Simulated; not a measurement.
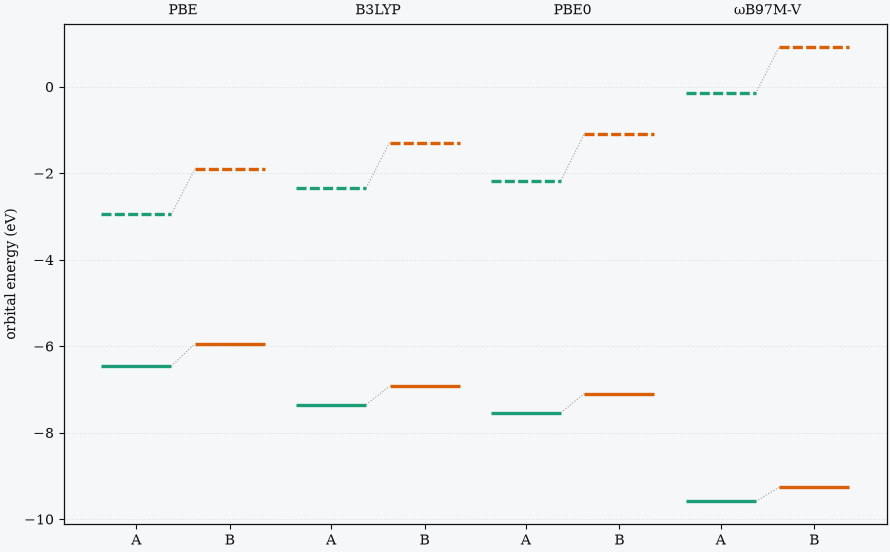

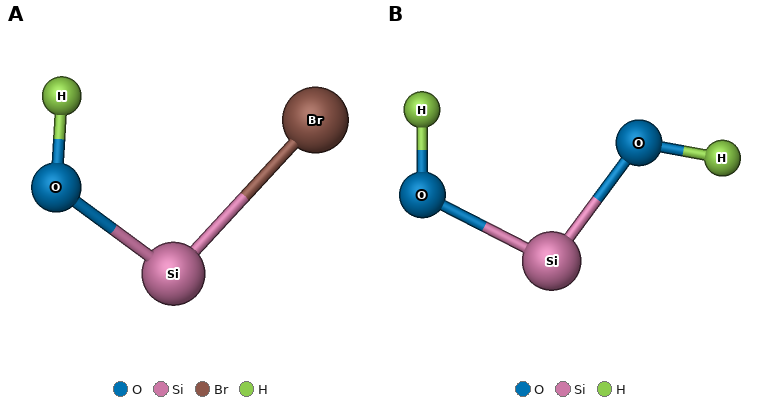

One change: A, SiHOBr (SMILES O[Si]Br), becomes B, SiH₂O₂ (SMILES O[Si]O). Br on Si is replaced by OH. HOMO (solid) and LUMO (dashed) computed in def2-TZVPP at PBE0-D4/def2-TZVP geometries, both minima by their frequencies, gas phase. Empty levels above zero depend strongly on the basis.

> What does the change do to HOMO and LUMO?

PBE: the HOMO rises by 0.52 eV, the LUMO rises by 1.04 eV, and the separation goes from 3.51 to 4.04 eV. B3LYP: the HOMO rises by 0.43 eV, the LUMO rises by 1.05 eV, and the separation goes from 5.01 to 5.63 eV. PBE0: the HOMO rises by 0.44 eV, the LUMO rises by 1.08 eV, and the separation goes from 5.37 to 6.01 eV. ωB97M-V: the HOMO rises by 0.33 eV, the LUMO rises by 1.08 eV, and the separation goes from 9.44 to 10.18 eV.

> Do the functionals agree on the effect?

They agree on the direction for both levels; the HOMO shift lies between 0.33 and 0.52 eV and the LUMO shift between 1.04 and 1.08 eV, while the separations themselves differ by up to 6.1 eV between functionals.
